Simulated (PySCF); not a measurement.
**NMR shielding calculation, with input and output: C3H4F2S**

- system: C3H4F2S, SMILES FC1(F)CSC1
- method: GIAO PBE0/aug-cc-pVDZ NMR shielding, non-relativistic, gas phase (PySCF 2.14.0)

Some settings of this run were made unusual or wrong on purpose. The geometry comes from this level: GFN2-xTB. Figures and captions count atoms from 1; the log counts them from 0 in places.

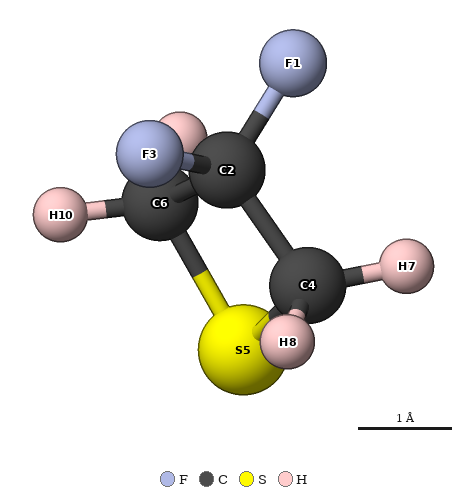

*The structure (ball-and-stick view, seen at a tilt; atoms are numbered from 1 in the order of the input).*

Bond lengths as drawn: C–C 1.52 Å, C–F 1.36 Å, C–H 1.09 Å and C–S 1.83 Å.

### Input
```
{"job": {"kind": "nmr", "xc": "PBE0", "basis": "aug-cc-pVDZ", "pop": false, "scf": {"aux": "cc-pvdz-ri", "max_cycle": 88}}, "charge": 0, "multiplicity": 1}
F     -0.202943     0.208883     1.805760
C     -0.009376     0.441394     0.482626
F      0.159082     1.784532     0.384073
C     -1.130967    -0.096813    -0.398587
S      0.028575    -1.184433    -1.309086
C      1.143308    -0.360434    -0.110915
H     -1.887836    -0.650689     0.151917
H     -1.588149     0.660482    -1.031106
H      1.596933    -1.053734     0.593676
H      1.900257     0.255466    -0.590886
```

The first line tells a small driver script what to run in PySCF; the rest is the geometry in Å.

Hardware: 1 CPU thread, shared host.

Command:
```bash
OMP_NUM_THREADS=1 python <driver script> task.json out
```

### Output
```
final grid: 90072 points
cycle   1  E = -714.1509871336  dE =  8.805e-01  |g| = 6.389e-01  |ddm| = 6.577e+00
cycle   2  E = -714.0787512853  dE =  7.224e-02  |g| = 9.436e-01  |ddm| = 2.174e+00
cycle   3  E = -714.2240579111  dE = -1.453e-01  |g| = 6.483e-02  |ddm| = 1.251e+00
cycle   4  E = -714.2248193633  dE = -7.615e-04  |g| = 2.887e-02  |ddm| = 1.740e-01
cycle   5  E = -714.2250171005  dE = -1.977e-04  |g| = 5.471e-03  |ddm| = 5.894e-02
cycle   6  E = -714.2250249674  dE = -7.867e-06  |g| = 1.963e-03  |ddm| = 1.438e-02
cycle   7  E = -714.2250260841  dE = -1.117e-06  |g| = 2.521e-04  |ddm| = 4.671e-03
cycle   8  E = -714.2250260980  dE = -1.399e-08  |g| = 9.736e-05  |ddm| = 6.634e-04
cycle   9  E = -714.2250261001  dE = -2.039e-09  |g| = 1.637e-05  |ddm| = 2.246e-04
cycle  10  E = -714.2250261002  dE = -7.913e-11  |g| = 2.643e-06  |ddm| = 3.884e-05
converged SCF energy = -714.2250261002

GIAO shielding tensors (ppm)
atom      isotropic    diamagn.    paramagn.     s11        s22        s33       span
  0 F      275.058     475.919    -200.861    202.986    276.632    345.558    142.572
  1 C       78.008     218.657    -140.649     60.284     65.261    108.480     48.196
  2 F      275.306     475.944    -200.637    203.309    276.949    345.661    142.351
  3 C      153.289     235.421     -82.132    128.510    148.780    182.577     54.067
  4 S      692.082    1048.108    -356.026    475.530    655.479    945.236    469.706
  5 C      153.247     235.443     -82.196    128.484    148.713    182.544     54.060
  6 H       27.828      31.120      -3.291     24.302     26.467     32.716      8.415
  7 H       27.833      31.129      -3.295     24.309     26.467     32.724      8.415
  8 H       27.830      31.118      -3.287     24.313     26.467     32.710      8.397
  9 H       27.829      31.135      -3.306     24.300     26.467     32.718      8.418
```

### What the run reported

- outcome: converged
- total energy: −714.225026 hartree
- HOMO: −6.94 eV
- LUMO: −0.37 eV
- dipole moment: 0.60 D
- isotropic shielding, F: 275.1 to 275.3 ppm
- isotropic shielding, C: 78.0 to 153.3 ppm
- isotropic shielding, S: 692.1 ppm
- isotropic shielding, H: 27.8 ppm
- wall time: 14 s
- peak memory: 0.79 GiB

### Diagnosis

Some settings of this run were drawn to be unusual or wrong. It converged; results that depend on the unusual settings are not reference values.

Hardware used: one thread of Arm Neoverse V1. The machine was shared with other jobs.
